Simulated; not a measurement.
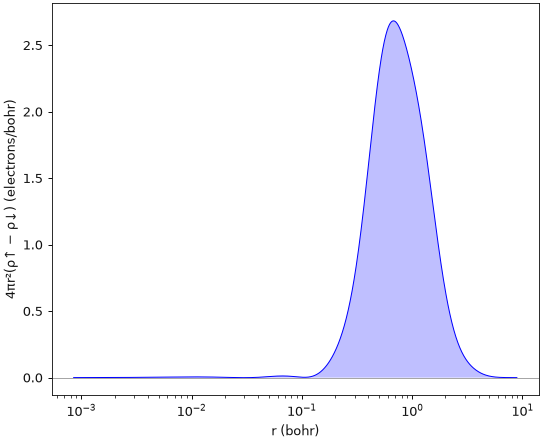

System: Pr²⁺ (Z = 59, 57 electrons), configuration [Kr] 4d10 4f3 5s1.75 5p6 5d0.25 (4f: 3 up, 0 down, 5s: 1 up, 0.75 down, 5d: 0.25 up, 0 down). Method: scalar-relativistic Kohn-Sham, PBE, spin-polarised, spherical densities, finite nucleus; computed with the in-house radial solver.

The plot shows the radial spin density.

Q: Read the plot.

Answer: The curve integrates to 3.5 unpaired electrons, held by 4f (+3), 5s (+0.25) and 5d (+0.25). Its largest value, 2.68 electrons/bohr, lies near r = 0.68 bohr. Regions of the opposite sign are negligible.

The run behind this took 0.26 s on one thread (processor not recorded).
